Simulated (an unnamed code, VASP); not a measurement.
# Cross-check of MoS2 between VASP and the unnamed code, part 2 of 2

Wanted: the spread between two codes on one cell, functional and k mesh.  The structure shown is the end of the VASP relaxation below.

VASP 6.6.1 and the unnamed code.

So far: The structure; VASP: relaxation, PBE; the unnamed code: single point, PBE; Side by side.

**5. The unnamed code: band structure, PBE**

Level of this step: the unnamed code beside VASP: Kohn-Sham DFT, plane waves, PBE (unnamed code).

The same path points are solved in both programs, so levels can be compared one by one.

The input, input.yaml:

```yaml
crystal:
  lattice:
    - [3.46818458, 0.0, 0.0]
    - [-1.73409229, 3.0035359513, 0.0]
    - [0.0, 0.0, 11.0]
  atoms:
    - { symbol: Mo, position: [0.3333333333, 0.6666666667, 0.5] }
    - { symbol: S, position: [0.6666666667, 0.3333333333, 0.6347811487] }
    - { symbol: S, position: [0.6666666667, 0.3333333333, 0.3652188513] }
hamiltonian:
  xc: pbe
  pseudopotentials: { kind: paw }
kpoints:
  mp_grid: { grid: [9, 9, 1] }
  band_path:
    path:
      - [0.0, 0.0, 0.0]
      - [0.13636, 0.0, 0.0]
      - [0.31818, 0.0, 0.0]
      - [0.5, 0.0, 0.0]
      - [0.4697, 0.06061, 0.0]
      - [0.40909, 0.18182, 0.0]
      - [0.34848, 0.30303, 0.0]
      - [0.33333, 0.33333, 0.0]
      - [0.30303, 0.30303, 0.0]
      - [0.18182, 0.18182, 0.0]
      - [0.06061, 0.06061, 0.0]
      - [0.0, 0.0, 0.0]
      - [0.0, 0.0, 0.18182]
      - [0.0, 0.0, 0.36364]
      - [0.0, 0.0, 0.5]
      - [0.13636, 0.0, 0.5]
      - [0.31818, 0.0, 0.5]
      - [0.5, 0.0, 0.5]
      - [0.4697, 0.06061, 0.5]
      - [0.40909, 0.18182, 0.5]
      - [0.34848, 0.30303, 0.5]
      - [0.30303, 0.30303, 0.5]
      - [0.18182, 0.18182, 0.5]
      - [0.06061, 0.06061, 0.5]
      - [0.5, 0.0, 0.5]
      - [0.5, 0.0, 0.31818]
      - [0.5, 0.0, 0.13636]
      - [0.5, 0.0, 0.0]
      - [0.33333, 0.33333, 0.13636]
      - [0.33333, 0.33333, 0.31818]
      - [0.33333, 0.33333, 0.5]
    npoints: 1
scf:
  occupations: { method: gaussian, width: 0.01 }
  n_extra_bands: 7
output:
  forces: true
  eigenvalues: true
  write_density: true
  write_potential: true
  elf: true
  volumetric_format: npy
```

Started as:

```
> dft run input.yaml --threads 2 --pin off --max-ram 4608MiB --backend cpu --events-out ev --progress --plain --runs-dir out
```

Numbers of over 12 decimals in the logs are rounded to 6 here.

The log of the run:

```text
[...]
Crystal: 3 atoms, lattice volume = 114.585 Å³
Basis set: ecut = 420 eV, 2239 PW (Γ), exchange–correlation on 48×48×150 points (8 copies of the dense FFT grid, shifted against one another)
Bands: 20, of which v1, the nominal top of the filled ones, is band 13 counted from 1 (12 counted from 0)
Symmetry: 12 space group operations
[...]
k-points: 12 of 81 (time reversal used)
[...]
--- Band table (eV; the first three rows and the last of 12) ---
  k-point 0: bands = [... 9 lower, -0.3344, -0.3344, 0.6903, 2.2165, 3.7639, 3.7639, 4.1738, 4.1738, ... 3 higher]
  k-point 1: bands = [... 9 lower, -0.6959, -0.5304, 0.8778, 1.9904, 3.6372, 3.9811, 4.0029, 4.0183, ... 3 higher]
  k-point 2: bands = [... 9 lower, -0.9446, -0.9210, 0.8487, 1.3937, 3.6205, 3.7871, 3.8158, 4.5619, ... 3 higher]
  k-point 11: bands = [... 9 lower, -1.8660, -0.8204, 0.0934, 1.2955, 2.2827, 4.3076, 4.8603, 5.2357, ... 3 higher]
[key lines of the parts left out:]
SCF converged after 7 iterations
Free energy (F): -6762.212370 eV
Fermi energy:    2.249070 eV
```

Run time: 6.1 s. Hardware: 2 threads of Arm Neoverse N1, shared host; peak memory 0.31 GiB; 11 s of CPU time.

**6. VASP: band structure, PBE**

The same cell, functional, mesh and smearing now go to VASP, with its own data sets and cutoff.

The input, INCAR:

```
SYSTEM = MoS2
PREC = Accurate
ENCUT = 370
EDIFF = 1E-08
NELM = 100
ISMEAR = 0
SIGMA = 0.01
LREAL = .FALSE.
ALGO = Normal
GGA = PE
NBANDS = 19
LASPH = .TRUE.
LORBIT = 11
LWAVE = .TRUE.
LCHARG = .FALSE.
KPAR = 8
```

The input, POSCAR:

```
MoS2
1.0
    3.4681845800      0.0000000000      0.0000000000
   -1.7340922900      3.0035359513      0.0000000000
    0.0000000000      0.0000000000     11.0000000000
Mo S
1 2
Direct
    0.3333333333      0.6666666667      0.5000000000
    0.6666666667      0.3333333333      0.6347811487
    0.6666666667      0.3333333333      0.3652188513
```

The input, KPOINTS:

```
Automatic mesh
0
Gamma
9 9 1
0 0 0
```

The input, KPOINTS_OPT:

```
Line mode
12
Line-mode
Reciprocal
  0.00000000   0.00000000   0.00000000 GAMMA
  0.50000000   0.00000000   0.00000000 M

  0.50000000   0.00000000   0.00000000 M
  0.33333333   0.33333333   0.00000000 K

  0.33333333   0.33333333   0.00000000 K
  0.00000000   0.00000000   0.00000000 GAMMA

  0.00000000   0.00000000   0.00000000 GAMMA
  0.00000000   0.00000000   0.50000000 A

  0.00000000   0.00000000   0.50000000 A
  0.50000000   0.00000000   0.50000000 L

  0.50000000   0.00000000   0.50000000 L
  0.33333333   0.33333333   0.50000000 H

  0.33333333   0.33333333   0.50000000 H
  0.00000000   0.00000000   0.50000000 A

  0.50000000   0.00000000   0.50000000 L
  0.50000000   0.00000000   0.00000000 M

  0.33333333   0.33333333   0.00000000 K
  0.33333333   0.33333333   0.50000000 H
```

Potentials, in the order of the species: Mo_sv_GW and S_GW (PBE family, release 64).

Started as:

```
> mpirun -np 8 vasp_std
```

The log of the run:

```text
[banner, memory and clock lines left out]
running    8 mpi-ranks, on    1 nodes
[...]
[... a notice as in an earlier step ...]

 LDA part: xc-table for (Slater+PW92), standard interpolation
 POSCAR, INCAR and KPOINTS ok, starting setup
[...]
entering main loop
       N       E                     dE             d eps       ncg     rms          rms(c)
DAV:   1     0.167116703765E+03    0.16712E+03   -0.11831E+04   552   0.913E+02
DAV:   2    -0.997459241738E+01   -0.17709E+03   -0.17415E+03   656   0.356E+02
DAV:   3    -0.258315367104E+02   -0.15857E+02   -0.15748E+02   696   0.966E+01
DAV:   4    -0.265804950392E+02   -0.74896E+00   -0.74642E+00   872   0.227E+01
[...]
DAV:  18    -0.220037166277E+02   -0.42694E-06   -0.10249E-07   628   0.182E-03    0.224E-04
DAV:  19    -0.220037166119E+02    0.15859E-07   -0.12635E-08   505   0.644E-04    0.125E-04
DAV:  20    -0.220037166214E+02   -0.95279E-08   -0.25886E-09   359   0.377E-04
   1 F= -.22003717E+02 E0= -.22003717E+02  d E =-.429461E-08
 Start KPOINTS_OPT (optional k-point list driver)
k-point batch [1-12\108]
       N       E                     dE             ncg
DAV:   1    -0.255350005334E+04   -0.69639E+04      544
DAV:   2    -0.479284037641E+04   -0.22393E+04      672
DAV:   3    -0.500838519588E+04   -0.21554E+03      664
DAV:   4    -0.501839731374E+04   -0.10012E+02      800
[...]
DAV:   8    -0.501852231052E+04   -0.18737E-05      744
DAV:   9    -0.501852231062E+04   -0.98591E-07      690
DAV:  10    -0.501852231062E+04   -0.70977E-08      560
[...]
k-point batch [97-108\108]
       N       E                     dE             ncg
DAV:   1    -0.296331403691E+04   -0.13133E+05      560
DAV:   2    -0.488722392136E+04   -0.19239E+04      692
DAV:   3    -0.505220301786E+04   -0.16498E+03      672
DAV:   4    -0.506017922265E+04   -0.79762E+01      832
[...]
DAV:   8    -0.506022556589E+04   -0.76263E-06      752
DAV:   9    -0.506022556592E+04   -0.29760E-07      584
DAV:  10    -0.506022556592E+04   -0.15971E-08      576
 writing wavefunctions
```

OUTCAR, selected parts (step 6):

```text
  Total       -6.8021716     -6.8021716     -0.0108576      0.0000000      0.0000000      0.0000000
  in kB      -95.1109338    -95.1109338     -0.1518158      0.0000000      0.0000000      0.0000000
  external PRESSURE =     -63.4578944 kB  Pullay stress =       0.0000000 kB

 POSITION                                       TOTAL-FORCE (eV/Angst)
 -----------------------------------------------------------------------------------
     -0.00000      2.00236      5.50000         0.000000      0.000000      0.000000
      1.73409      1.00118      6.98259        -0.000000      0.000000      0.022398
      1.73409      1.00118      4.01741         0.000000      0.000000     -0.022398
 -----------------------------------------------------------------------------------
    total drift:                                0.000000     -0.000000     -0.000000

  FREE ENERGIE OF THE ION-ELECTRON SYSTEM (eV)
  ---------------------------------------------------
  free  energy   TOTEN  =       -22.0037166214 eV

  energy  without entropy=      -22.0037166171  energy(sigma->0) =      -22.00371662

[... 3 further parts left out ...]
[key lines of the parts left out:]
E-fermi :   0.6429
```

**7. Side by side**

What differs besides the data sets and the points named for the pairs above, as far as they apply: the cutoff is 420 eV in the unnamed code and 370 eV in VASP. Total energies have different zeros and are not compared.

Both answers:

```csv
quantity,unnamed code,VASP,difference
gap over the path points (eV),0.061,0.060,+0.001
```

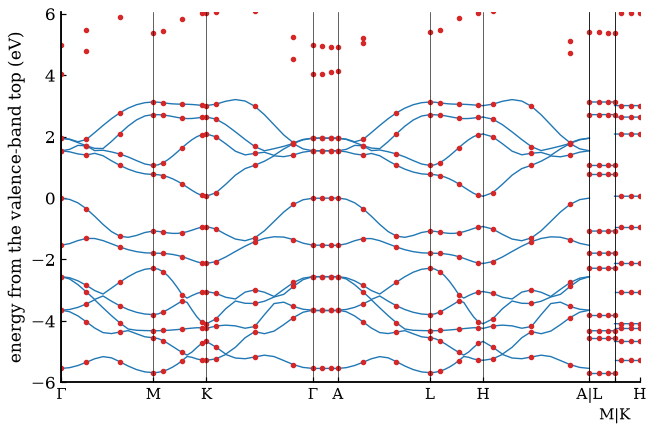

Bands from VASP (lines) and levels from the unnamed code (dots). Dots without a line are higher empty bands that the VASP plot leaves out.

Levels at points of the path, from each program's valence-band top (eV; 4 filled, then empty):

```csv
k (reciprocal lattice),unnamed code,VASP
0.000 0.000 0.000,-2.56 -2.56 -1.53 -0.01 1.54 1.54 1.95,-2.56 -2.56 -1.53 -0.01 1.54 1.54 1.95
0.136 0.000 0.000,-3.05 -2.84 -1.31 -0.34 1.40 1.70 1.70,-3.06 -2.84 -1.31 -0.35 1.40 1.70 1.70
0.318 0.000 0.000,-3.50 -2.74 -1.59 -1.24 1.07 1.44 2.10,-3.51 -2.74 -1.59 -1.24 1.07 1.43 2.10
0.500 0.000 0.000,-3.79 -2.28 -1.79 -1.07 0.77 1.06 2.72,-3.79 -2.29 -1.79 -1.07 0.77 1.06 2.72
0.470 0.061 0.000,-3.71 -2.39 -1.80 -1.11 0.73 1.15 2.71,-3.71 -2.39 -1.80 -1.11 0.73 1.15 2.70
0.409 0.182 0.000,-3.35 -3.15 -1.91 -1.13 0.46 1.64 2.60,-3.35 -3.15 -1.91 -1.13 0.46 1.64 2.60
0.348 0.303 0.000,-4.03 -3.06 -2.11 -0.95 0.09 2.06 2.63,-4.03 -3.06 -2.11 -0.95 0.09 2.06 2.63
0.333 0.333 0.000,-4.09 -3.04 -2.13 -0.93 0.06 2.09 2.64,-4.09 -3.04 -2.13 -0.93 0.06 2.08 2.64
0.303 0.303 0.000,-3.93 -3.10 -2.07 -1.01 0.18 2.00 2.57,-3.93 -3.10 -2.07 -1.01 0.18 1.99 2.57
0.182 0.182 0.000,-3.43 -2.99 -1.42 -1.30 1.07 1.46 1.68,-3.43 -2.99 -1.42 -1.30 1.07 1.46 1.68
```

At this near-relaxed geometry the largest component of a force difference is 16 meV/Å. Among the levels compared (up to four filled and three empty ones at each point), filled levels agree within 2 meV and empty ones within 2 meV.

**8. Outcome**

| Item | Value |
| --- | --- |
| difference in gap on the k mesh (single point, PBE) | -0.0097 eV |
| difference in gap over the path points (band structure, PBE) | 5.0e-4 eV |
| r.m.s. force difference (band structure, PBE) | 7.6 meV/Å |

The r.m.s. force difference is 7.6 meV/Å (band structure, PBE), within the 12 meV/Å picked in this series as the mark of a large difference. How closely two codes agree says nothing of how well the functional describes the real material.

[Lines on the potential files, build, host, timing and source positions are cut from VASP's logs without a mark.]

[Logs are printed without paths, hosts, clocks, repeated set-up lines and the standing remarks that a program may print on its own settings, such as how far it seeks lower states.]

[Hosts, paths, dates, database ids (printed as entryN), source tags and the programs' standing remarks are cut or masked in the printed files.]
